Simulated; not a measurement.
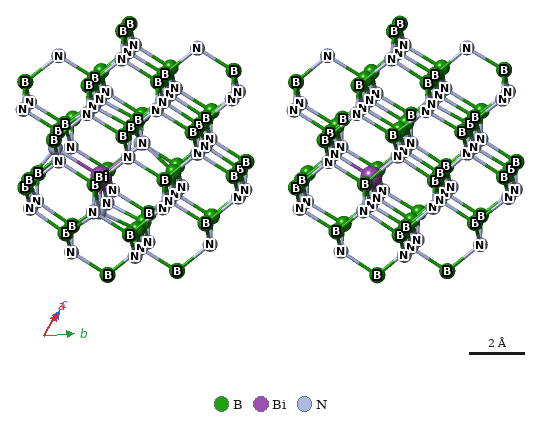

Two geometries of a defect cell of composition B₆₃BiN₆₄ (cell charge +1), drawn at one scale. One is the start of a relaxation, the other its converged end. A ball-and-stick model of the atoms within 5.0 Å of the atom that moves most (axes of the cell of the calculation (origin shifted)), seen from a free direction.

The calculation used DFT, PBEsol, PAW, plane waves. Set-up: plane-wave cutoff 420 eV; k-point mesh 1 × 1 × 1; mesh shifted by (0.25, 0.25, 0.25); collinear spin; atoms relaxed in a fixed cell; force threshold 0.03 eV/Å; at most 80 steps.

**Which geometry has the lower energy?**

The left one is the relaxed one. The energy falls by 25.376 eV per cell of the calculation in 5 geometry steps. Largest force component: 23 eV/Å at the start, 0.013 eV/Å at the end. An N atom moves most: 0.42 Å along [1 1 1]. Largest moves by element: N 0.42 Å, B 0.14 Å, Bi 0.03 Å. The cell doesn't change. Near-neighbour distances that change, for instance: Bi–N 1.547 → 1.977 Å, Bi–N 1.585 → 1.975 Å, B–N 1.607 → 1.509 Å, B–N 1.624 → 1.527 Å. Bond angles that change, for instance: N–B–N 111.3° → 97.5°, B–N–Bi 111.2° → 97.8°, N–B–N 110.2° → 97.5°. Cost: 8.2 s on 1 × NVIDIA GB200 with 8 threads of Arm Neoverse-V2, peak memory 2 GiB.

Limits of the set-up: the cell is charged, on a uniform background, and energies carry no finite-size correction.
